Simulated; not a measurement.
The calculation's input:

```
crystal:
  periodic: [false, false, false]
  atoms:
    - {symbol: F, position_ang: [-1.996711, -0.435797, -0.413511]}
    - {symbol: C, position_ang: [-0.986617, 0.208215, 0.253697]}
    - {symbol: C, position_ang: [0.242404, 0.459259, -0.609931]}
    - {symbol: C, position_ang: [0.906637, -0.565269, 0.312823]}
    - {symbol: O, position_ang: [-0.298637, -0.667560, 1.098276]}
    - {symbol: H, position_ang: [-1.453480, 1.038283, 0.792181]}
    - {symbol: H, position_ang: [0.112814, 0.162012, -1.648619]}
    - {symbol: H, position_ang: [0.643455, 1.469705, -0.554567]}
    - {symbol: H, position_ang: [1.739952, -0.197708, 0.914871]}
    - {symbol: H, position_ang: [1.173382, -1.522239, -0.142321]}
basis:
  gaussian: {orbitals: def2-TZVPP}
hamiltonian: {xc: pbe0, dispersion: d4}
output: {orbitals: {seedname: orbitals}}
```

Run with:

```sh
dft run in.yaml --threads 4 --pin off --events-out ev --progress --plain --max-ram 10444MiB
```

Geometry: PBE0-D4/def2-TZVP.

Theory: RKS PBE0-D4/def2-TZVPP.

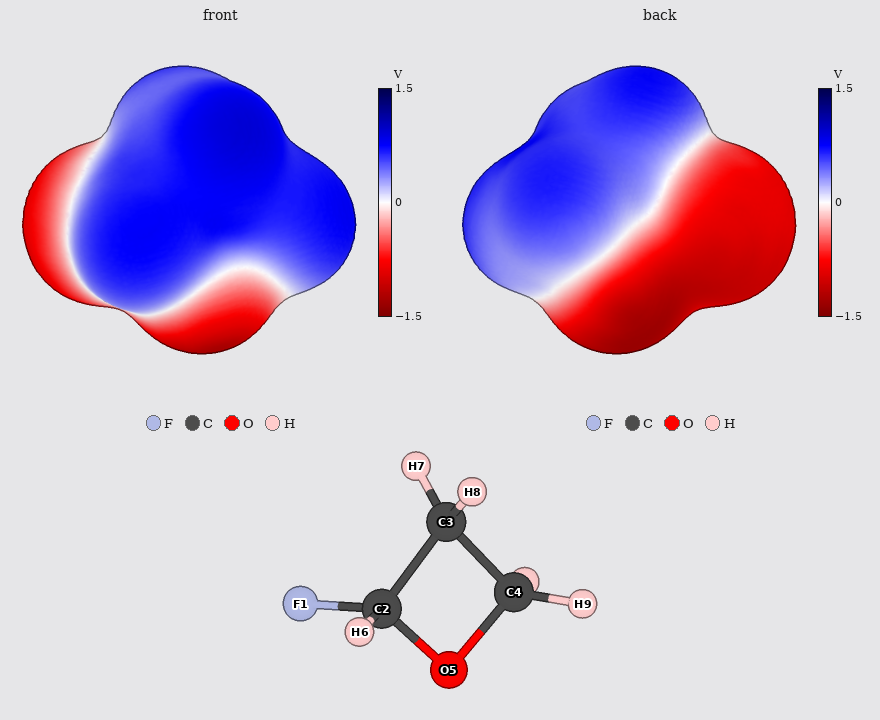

C₃H₅FO (SMILES FC1CCO1). The electrostatic potential painted on the density surface at 0.001 e/bohr³, seen from the front and from behind; the colour scale runs from red (negative) to blue (positive). The bare structure is drawn below in the same view.

Which sites attract a positive test charge, and which a negative one?

Answer. A positive charge is drawn to the negative regions and a negative charge to the positive ones. The most negative region (about −1.3 V) lies over O5, the most positive (about +0.9 V) over H8. O5 is a likely acceptor of a hydrogen bond.

Timing: the PBE0-D4/def2-TZVPP single point behind this (10 atoms in its input) took 2 s (wall time) on 4 threads of Arm Neoverse V1. The host was shared with other jobs. The program was a development build.
